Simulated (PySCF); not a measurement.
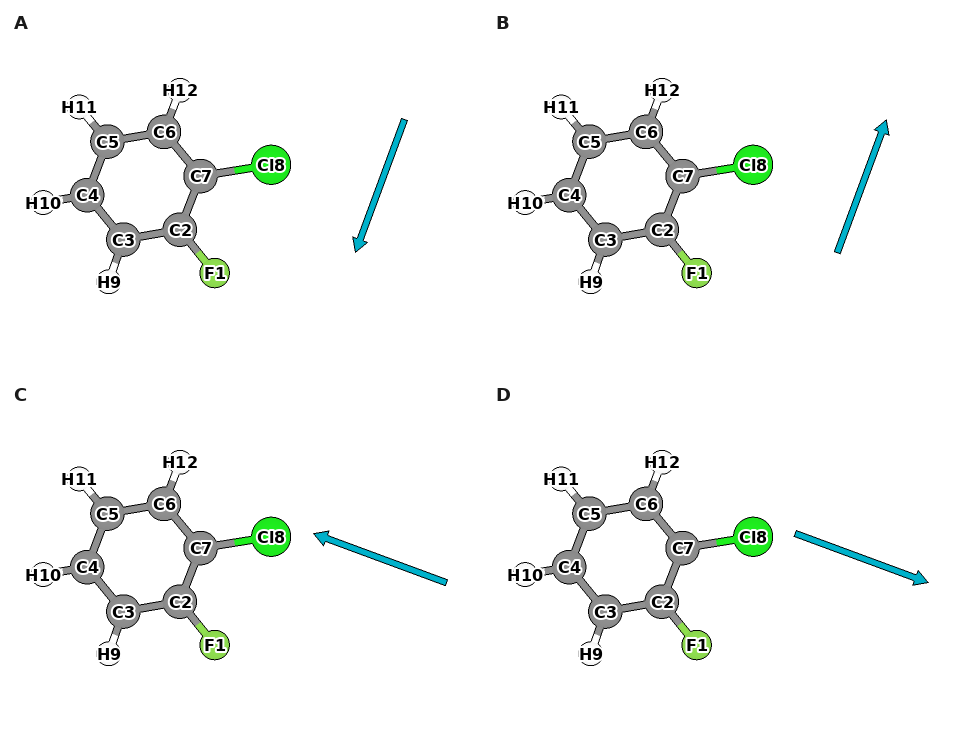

The same molecule four times, each with an arrow. Computed geometry: GFN2-xTB optimisation. No frequency run is at hand to confirm it as a minimum. Level of theory: CAM-B3LYP/def2-SVPD, gas phase (PySCF 2.14.0).

> Which arrow points along the dipole moment, from the negative to the positive end?

C. The dipole moment is 2.75 D; it points from the side of Cl8 to the side of H10, H11 (the outermost atoms at the two ends).

The TDDFT CAM-B3LYP/def2-SVPD run behind this (12 atoms in its input) took 43 s (wall time) on one thread (processor not recorded).
